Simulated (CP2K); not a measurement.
# RM1 run of C3H3ClO (SMILES CC(Cl)=C=O)

What is the energy difference between two shapes of C3H3ClO at RM1? 

The calculation is run with CP2K 2026.2.

1 further run of the same task is left out (set aside as unsound or not needed).

## (1) Starting point

C3H3ClO has 8 atoms, charge 0, and is taken as a singlet. As SMILES, `CC(Cl)=C=O`. The coordinates come from a GFN2-xTB relaxation.

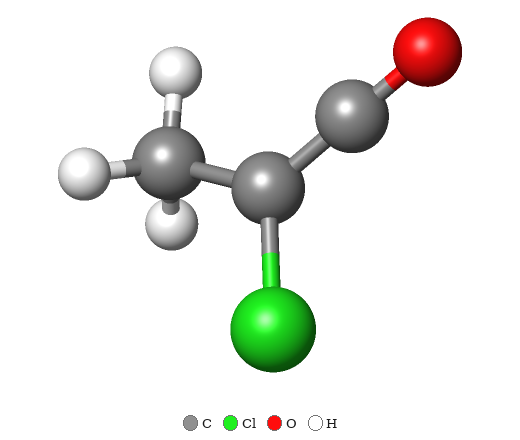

The structure, seen from a chosen angle (carbon grey, chlorine green, oxygen red, hydrogen white).

## (2) Energy and gradient at RM1

job.inp reads:

```
&GLOBAL
 PROJECT job
 RUN_TYPE ENERGY_FORCE
 PRINT_LEVEL MEDIUM
&END GLOBAL

&FORCE_EVAL
 METHOD QS
 &DFT
  &QS
   METHOD RM1
   EPS_DEFAULT 1.0E-10
   &SE
    &COULOMB
     CUTOFF [angstrom] 50
     RC_RANGE [angstrom] 0
    &END COULOMB
    &EXCHANGE
     CUTOFF [angstrom] 50
     RC_RANGE [angstrom] 0
    &END EXCHANGE
   &END SE
  &END QS
  &POISSON
   PERIODIC NONE
   POISSON_SOLVER ANALYTIC
  &END POISSON
  &SCF
   SCF_GUESS ATOMIC
   EPS_SCF 1.0E-07
   MAX_SCF 50
   &OT
    MINIMIZER CG
    PRECONDITIONER FULL_ALL
   &END OT
   &OUTER_SCF
    EPS_SCF 1.0E-07
    MAX_SCF 5
   &END OUTER_SCF
  &END SCF
  &PRINT
   &MOMENTS
    PERIODIC F
    REFERENCE COM
    MAX_MOMENT 1
   &END MOMENTS
   &MO_CUBES
    NLUMO 5
    NHOMO -1
    WRITE_CUBE F
   &END MO_CUBES
   &HIRSHFELD OFF
   &END HIRSHFELD
  &END PRINT
 &END DFT
 &SUBSYS
  &CELL
   ABC 19.4 19.3 19.4
   PERIODIC NONE
  &END CELL
  &COORD
   C     -0.687320    -0.613130     0.407250
   C      0.485350     0.228030     0.012710
   Cl     1.891880     0.189240     1.064510
   C      0.577350     0.989820    -1.034170
   O      0.667070     1.676060    -1.970900
   H     -1.049610    -0.314170     1.389680
   H     -1.486210    -0.493150    -0.319570
   H     -0.398520    -1.662690     0.450490
  &END COORD
  &TOPOLOGY
   &CENTER_COORDINATES
   &END CENTER_COORDINATES
  &END TOPOLOGY
 &END SUBSYS
 &PRINT
  &FORCES ON
  &END FORCES
 &END PRINT
&END FORCE_EVAL
```

On the command line:

```console
OMP_NUM_THREADS=1 cp2k.psmp -i job.inp -o job.out
```

Standard output:

```text
CP2K| version string:                                       CP2K version 2026.2
[...]
 GLOBAL| Method name                                                        CP2K
[...]
 GLOBAL| Run type                                                   ENERGY_FORCE
[...]
                             - Atoms:                                          8
[...]
                             - Spherical basis functions:                     23
[...]
 Number of electrons:                                                         28
[...]
     1 OT CG       0.15E+00    0.0     0.35487732       -36.2220212237 -3.62E+01
[...]
     6 OT CG       0.63E+00    0.0     0.00000008       -41.0760796816 -2.59E-12
  *** SCF run converged in     6 steps ***
  Core-core repulsion energy [eV]:                           1886.52913086830404
  Core Hamiltonian energy [eV]:                             -1795.20200449736853
  Two-electron integral energy [eV]:                        -2418.12819582028897
  Electronic energy [eV]:                                   -3004.26610240751279
  Total energy [eV]:                                        -1117.73697153920875
  Atomic reference energy [eV]:                              1116.84390236629520
  Heat of formation [kcal/mol]:                               -20.59466601088010
[...]
 SE_DIPOLE| Moment [Debye]          1.33537153       0.49133936       0.23281639
 SE_DIPOLE| Derivative [a.u.]       0.00000000       0.00000000       0.00000000
 *** WARNING in qs_scf_post_se.F:140 :: Printing of MO cube files not ***
 *** implemented for Semi-Empirical method.                           ***
 ENERGY| Total FORCE_EVAL ( QS ) energy [hartree]            -41.076079681625941
 FORCES| Atomic forces [hartree/bohr]
 FORCES|   Atom     x               y               z               |f|
 FORCES|      1  2.38103577E-02  1.62048861E-02 -7.22211012E-03   2.96932710E-02
 FORCES|      2 -2.60346504E-03 -1.87005755E-02  2.53293886E-02   3.15922060E-02
 FORCES|      3 -1.26491548E-02  1.25324332E-04 -9.12126800E-03   1.55953312E-02
 FORCES|      4  2.28941762E-03  6.11560777E-03 -7.26264410E-03   9.76668269E-03
 FORCES|      5  1.22918788E-04  3.04881320E-03 -4.36741447E-03   5.32772748E-03
 FORCES|      6 -3.19841038E-03  1.05170059E-03  5.83273102E-03   6.73473490E-03
 FORCES|      7 -8.25944288E-03 -1.41812239E-03 -3.64046621E-03   9.13687376E-03
 FORCES|      8  4.87779002E-04 -6.42763406E-03  4.51783303E-04   6.46192820E-03
 FORCES| Sum     2.08166817E-16  4.37150316E-16  1.38777878E-16
 FORCES| Total atomic force                                       5.03679583E-16
[...]
```

Wall time 2.2 s (1 thread of Intel Xeon Platinum 8488C (Sapphire Rapids), shared host); peak memory 0.19 GiB.

## (3) The distorted shape

run.inp reads:

```
&FORCE_EVAL
  METHOD Quickstep
  &DFT
    &QS
      METHOD RM1
      EPS_DEFAULT 1.0E-10
      &SE
        &COULOMB
          CUTOFF [angstrom] 50
          RC_RANGE [angstrom] 0
        &END COULOMB
        &EXCHANGE
          CUTOFF [angstrom] 50
          RC_RANGE [angstrom] 0
        &END EXCHANGE
      &END SE
    &END QS
    &POISSON
      PERIODIC NONE
      POISSON_SOLVER ANALYTIC
    &END POISSON
    &SCF
      SCF_GUESS ATOMIC
      EPS_SCF 1.0E-07
      MAX_SCF 50
      &OT
        MINIMIZER CG
        PRECONDITIONER FULL_ALL
      &END OT
      &OUTER_SCF
        EPS_SCF 1.0E-07
        MAX_SCF 5
      &END OUTER_SCF
    &END SCF
    &PRINT
      &MOMENTS
        PERIODIC F
        REFERENCE COM
        MAX_MOMENT 1
      &END MOMENTS
      &MO_CUBES
        NLUMO 5
        NHOMO -1
        WRITE_CUBE F
      &END MO_CUBES
      &HIRSHFELD OFF
      &END HIRSHFELD
    &END PRINT
  &END DFT
  &SUBSYS
    &CELL
      ABC 19.6 19.3 19.2
      PERIODIC NONE
    &END CELL
    &COORD
      C     -0.754344    -0.626253     0.501709
      C      0.426368     0.291893     0.028603
      Cl     2.040333     0.151337     1.048753
      C      0.544766     0.939804    -1.098050
      O      0.646167     1.618488    -1.841041
      H     -1.285921    -0.321022     1.312854
      H     -1.577556    -0.498918    -0.407583
      H     -0.454320    -1.705137     0.280988
    &END COORD
    &TOPOLOGY
      &CENTER_COORDINATES
      &END CENTER_COORDINATES
    &END TOPOLOGY
  &END SUBSYS
  &PRINT
    &FORCES ON
    &END FORCES
  &END PRINT
&END FORCE_EVAL
&GLOBAL
  PROJECT run
  RUN_TYPE ENERGY_FORCE
  PRINT_LEVEL MEDIUM
&END GLOBAL
```

On the command line:

```console
OMP_NUM_THREADS=1 cp2k.psmp run.inp > run.out
```

Standard output:

```text
CP2K| version string:                                       CP2K version 2026.2
[...]
 GLOBAL| Method name                                                        CP2K
[...]
 GLOBAL| Run type                                                   ENERGY_FORCE
[...]
                             - Atoms:                                          8
[...]
                             - Spherical basis functions:                     23
[...]
 Number of electrons:                                                         28
[...]
     1 OT CG       0.15E+00    0.0     0.36689393       -36.0299733853 -3.60E+01
[...]
     5 OT CG       0.40E+00    0.0     0.00000009       -40.9782889759 -5.12E-12
  *** SCF run converged in     5 steps ***
  Core-core repulsion energy [eV]:                           1877.09019457984209
  Core Hamiltonian energy [eV]:                             -1797.22395100191147
  Two-electron integral energy [eV]:                        -2389.88438937419096
  Electronic energy [eV]:                                   -2992.16614568900695
  Total energy [eV]:                                        -1115.07595110916486
  Atomic reference energy [eV]:                              1116.84390236629520
  Heat of formation [kcal/mol]:                                40.76992775971706
[...]
 SE_DIPOLE| Moment [Debye]          1.83014739       0.10256206       2.07185894
 SE_DIPOLE| Derivative [a.u.]       0.00000000       0.00000000       0.00000000
 *** WARNING in qs_scf_post_se.F:140 :: Printing of MO cube files not ***
 *** implemented for Semi-Empirical method.                           ***
 ENERGY| Total FORCE_EVAL ( QS ) energy [hartree]            -40.978288975939499
 FORCES| Atomic forces [hartree/bohr]
 FORCES|   Atom     x               y               z               |f|
 FORCES|      1  3.89283517E-02  1.05115086E-02 -1.40279977E-01   1.45960201E-01
 FORCES|      2 -1.74886826E-02 -6.38791452E-02  7.96163097E-02   1.03562329E-01
 FORCES|      3 -4.60949419E-02  3.71116327E-03 -3.04310235E-02   5.53585006E-02
 FORCES|      4 -2.90719371E-02 -2.62531977E-01  3.06902021E-01   4.04916123E-01
 FORCES|      5  4.06804100E-02  2.85838763E-01 -3.28394777E-01   4.37266308E-01
 FORCES|      6 -1.38499402E-02  8.84031819E-03  4.96074020E-02   5.22576922E-02
 FORCES|      7  3.30385862E-02 -5.10084639E-03  4.08833813E-02   5.28111511E-02
 FORCES|      8 -6.14184611E-03  2.26102148E-02  2.20966629E-02   3.22056920E-02
 FORCES| Sum    -1.59594560E-15 -2.11636264E-16 -6.83481050E-16
 FORCES| Total atomic force                                       1.74899360E-15
[...]
```

It took 1.7 s on 1 thread of Intel Xeon Platinum 8488C (Sapphire Rapids), shared host; peak memory 0.19 GiB.

## (4) What came out

Level: RM1.

| quantity | value |
| --- | --- |
| first shape: total energy | -41.07608 Eh |
| first shape: dipole moment | 1.44 D |
| first shape: heat of formation at this unrelaxed shape | -20.6 kcal/mol |
| first shape: largest force on an atom | 1.625 eV/Å |
| distorted shape: total energy | -40.97829 Eh |
| distorted shape: dipole moment | 2.77 D |
| distorted shape: heat of formation at this unrelaxed shape | 40.8 kcal/mol |
| distorted shape: largest force on an atom | 22.485 eV/Å |
| energy change with the atoms displaced | 2.661 eV |

What this shows: With the atoms displaced the energy rises by 2.66 eV (257 kJ/mol). The first shape isn't relaxed at this level, so the change isn't measured from a minimum. The largest force (first shape) is 1.62 eV/Å: the shape isn't a stationary point for this species at this level.
